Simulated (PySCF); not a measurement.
# C₃H₉BN₂O, SMILES `CNB(C)NC=O`: electronic structure

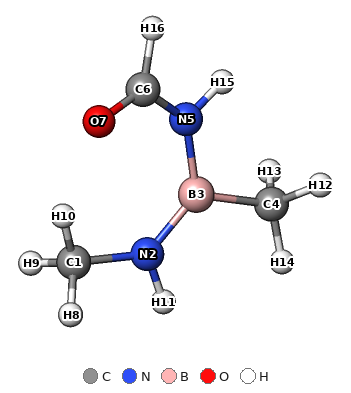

The molecule, with its atoms numbered as below. No frequency check shows the geometry to be a minimum.

Coordinates in Å:

```
C1      -0.3269   -2.0963   -0.1350
N2       0.7890   -1.1893    0.0393
B3       0.8967    0.1877    0.0011
C4       2.3415    0.8556    0.1201
N5      -0.1868    1.1524   -0.2031
C6      -1.5306    1.1155   -0.0693
O7      -2.2118    0.1883    0.2937
H8      -0.2979   -2.8749    0.6295
H9      -0.2805   -2.5744   -1.1180
H10     -1.2620   -1.5509   -0.0476
H11      1.6526   -1.6980    0.1679
H12      2.3576    1.6558    0.8576
H13      2.6433    1.2998   -0.8276
H14      3.1160    0.1457    0.3987
H15      0.1600    2.0717   -0.4373
H16     -1.9978    2.0900   -0.3259
```

### 1. Bonding charge

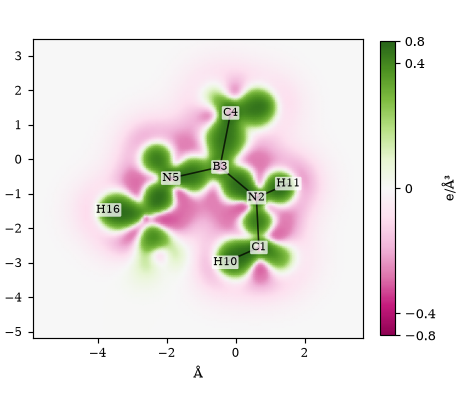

Deformation density (molecule less spherical, spin-averaged free atoms) in a plane through 8 of the atoms; colour scale in e/Å³, logarithmic beyond ±0.1; green: gain, pink: loss.

Computed with PySCF, HF/6-31G*, geometry: GFN2-xTB.

How much density has each bond in this plane gained at its critical point, relative to the free atoms?

Answer. C1–H10: +0.72 e/Å³ at the bond critical point (bond length 1.09 Å, Mayer order 0.9). N2–H11: +0.68 e/Å³ at the bond critical point (bond length 1.01 Å, Mayer order 0.8). N2–B3: +0.46 e/Å³ at the bond critical point (bond length 1.38 Å, Mayer order 1.2). B3–C4: +0.45 e/Å³ at the bond critical point (bond length 1.60 Å, Mayer order 0.9). B3–N5: +0.31 e/Å³ at the bond critical point (bond length 1.47 Å, Mayer order 0.9). C1–N2: +0.23 e/Å³ at the bond critical point (bond length 1.45 Å, Mayer order 0.9). In all, 3.5 electrons gather in the regions of gain relative to the promolecule.

Where do the Hirshfeld charges lie?

Answer. The highest Hirshfeld charge is on B3 (+0.23 e), the lowest on O7 (−0.32 e).

### 2. Bond critical points

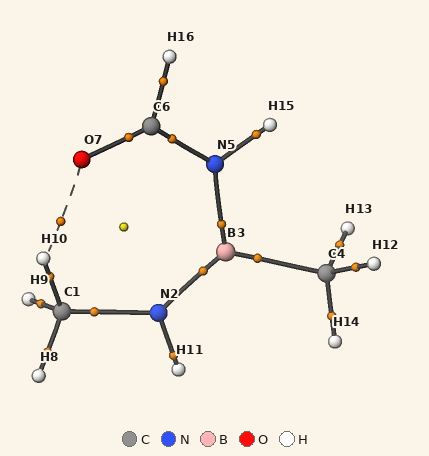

Molecular graph of the electron density (QTAIM): bond paths, bond critical points (orange), ring points (yellow, if any); weak paths are dashed.

How many critical points of each kind are there, and does the count close?

Answer. 16 nuclei, 16 bond, 1 ring and 0 cage critical points: 16 − 16 + 1 − 0 = 1, as the Poincaré–Hopf relation requires.

Tabulate density, Laplacian, ellipticity and energy density at the bond critical points (atomic units).

Answer.
```json
{"bond": "C6–O7", "length (Å)": "1.206", "ρ (a.u.)": "0.419", "∇²ρ (a.u.)": "+0.33", "ε": "0.08", "H (a.u.)": "−0.713"}
{"bond": "N2–H11", "length (Å)": "1.010", "ρ (a.u.)": "0.336", "∇²ρ (a.u.)": "−1.69", "ε": "0.04", "H (a.u.)": "−0.470"}
{"bond": "N5–H15", "length (Å)": "1.010", "ρ (a.u.)": "0.336", "∇²ρ (a.u.)": "−1.70", "ε": "0.04", "H (a.u.)": "−0.471"}
{"bond": "N5–C6", "length (Å)": "1.351", "ρ (a.u.)": "0.335", "∇²ρ (a.u.)": "−0.90", "ε": "0.01", "H (a.u.)": "−0.570"}
{"bond": "C1–H10", "length (Å)": "1.086", "ρ (a.u.)": "0.289", "∇²ρ (a.u.)": "−1.11", "ε": "0.03", "H (a.u.)": "−0.306"}
{"bond": "C6–H16", "length (Å)": "1.111", "ρ (a.u.)": "0.280", "∇²ρ (a.u.)": "−1.03", "ε": "0.03", "H (a.u.)": "−0.281"}
{"bond": "C1–H8", "length (Å)": "1.092", "ρ (a.u.)": "0.279", "∇²ρ (a.u.)": "−0.99", "ε": "0.04", "H (a.u.)": "−0.283"}
{"bond": "C1–H9", "length (Å)": "1.094", "ρ (a.u.)": "0.277", "∇²ρ (a.u.)": "−0.97", "ε": "0.04", "H (a.u.)": "−0.279"}
{"bond": "C4–H14", "length (Å)": "1.087", "ρ (a.u.)": "0.272", "∇²ρ (a.u.)": "−0.93", "ε": "0.01", "H (a.u.)": "−0.275"}
{"bond": "C4–H12", "length (Å)": "1.088", "ρ (a.u.)": "0.270", "∇²ρ (a.u.)": "−0.91", "ε": "0.02", "H (a.u.)": "−0.272"}
{"bond": "C4–H13", "length (Å)": "1.089", "ρ (a.u.)": "0.269", "∇²ρ (a.u.)": "−0.90", "ε": "0.02", "H (a.u.)": "−0.269"}
{"bond": "C1–N2", "length (Å)": "1.449", "ρ (a.u.)": "0.266", "∇²ρ (a.u.)": "−0.70", "ε": "0.02", "H (a.u.)": "−0.400"}
{"bond": "N2–B3", "length (Å)": "1.382", "ρ (a.u.)": "0.217", "∇²ρ (a.u.)": "+0.82", "ε": "0.09", "H (a.u.)": "−0.175"}
{"bond": "B3–C4", "length (Å)": "1.596", "ρ (a.u.)": "0.181", "∇²ρ (a.u.)": "−0.14", "ε": "0.08", "H (a.u.)": "−0.186"}
{"bond": "B3–N5", "length (Å)": "1.465", "ρ (a.u.)": "0.178", "∇²ρ (a.u.)": "+0.59", "ε": "0.10", "H (a.u.)": "−0.133"}
{"bond": "O7–H10", "length (Å)": "2.011", "ρ (a.u.)": "0.025", "∇²ρ (a.u.)": "+0.09", "ε": "0.02", "H (a.u.)": "0.000"}
```

What kind of interaction is C1–N2?

Answer. Shared-shell (covalent): ρ = 0.266, ∇²ρ = −0.70, H = −0.400 a.u.

Are there bond paths between atoms that aren't covalently bonded?

Answer. Yes: O7–H10 (2.01 Å, ρ = 0.025).

### 3. Local ionisation energy

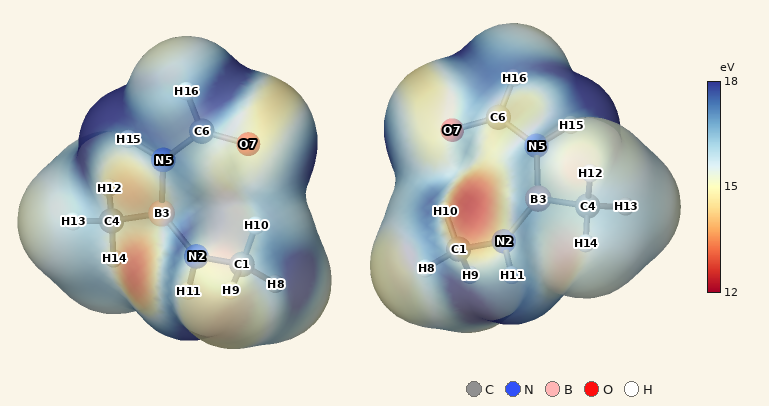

Average local ionisation energy on the surface of electron density 0.001 a.u. (back view left, front view right).

Locate the minima of the map.

Answer. The lowest value is 12.6 eV, over N2, off the plane of its three bonds (2.0 Å). Further minima include 12.9 eV, over N2, off the plane of its three bonds (2.0 Å); 13.9 eV, over N5, off the plane of its three bonds (1.9 Å); 14.4 eV, 1.4 Å from H9. For comparison, the highest occupied orbital lies at −10.2 eV.

What volume does the surface enclose, and what is the dipole moment?

Answer. About 140 Å³; the dipole moment is 3.0 D.

### 4. Excited states

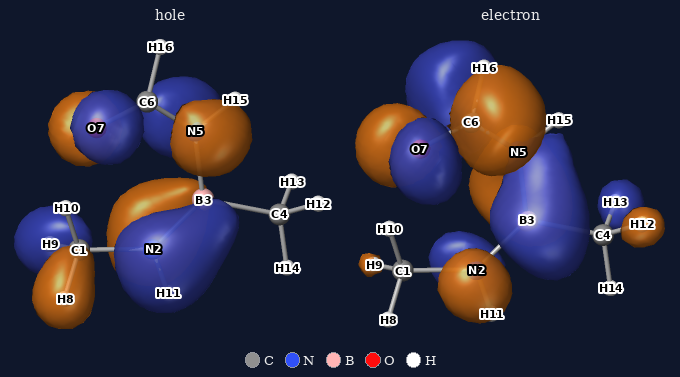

Leading natural transition orbital pair of T₂ (TDA triplet states); the surfaces enclose about 85 % of each orbital's density.

Level of theory: PBE/def2-SVP (PySCF), at a geometry from GFN2-xTB. Without diffuse functions Rydberg states are missing, so the states' numbers hold for this basis only.

Where does the state lie, and where do hole and electron sit?

Answer. 4.68 eV (265 nm), spin-forbidden from the singlet ground state; the leading pair carries 99 %; hole on N2 (38 %), N5 (16 %) and O7 (14 %), electron on C6 (31 %), O7 (22 %) and B3 (17 %); their centroids lie 1.4 Å apart. In canonical orbitals it is mainly HOMO−1 → LUMO (98 %). The HOMO–LUMO gap is 4.79 eV.

### 5. Localised orbitals

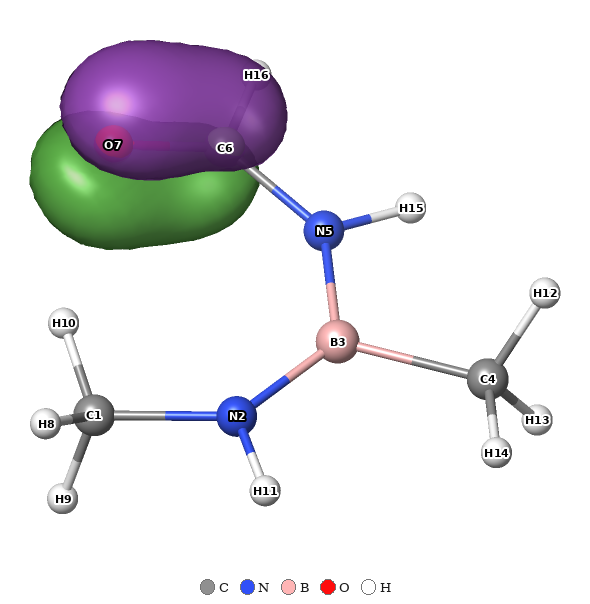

Intrinsic bond orbitals (IBO), occupied; each surface holds about 80 % of the orbital's density. Energies are diagonal elements of the Fock matrix.

PySCF calculation, PBE/6-31G*, gas phase; geometry: GFN2-xTB.

What does this orbital represent?

Answer. π bond O7–C6 (O7 69 %, C6 30 %; −8.5 eV).

How do all the valence pairs divide up?

Answer. 20 pairs: 15 σ bonds, 2 lone pairs, 2 two-centre π bonds and 1 partly delocalised lone pair.

The PySCF runs shown took 3.2 s, 3.3 min and 38 s on 1 thread of Intel(R) Xeon(R) Processor, with other jobs on the host.
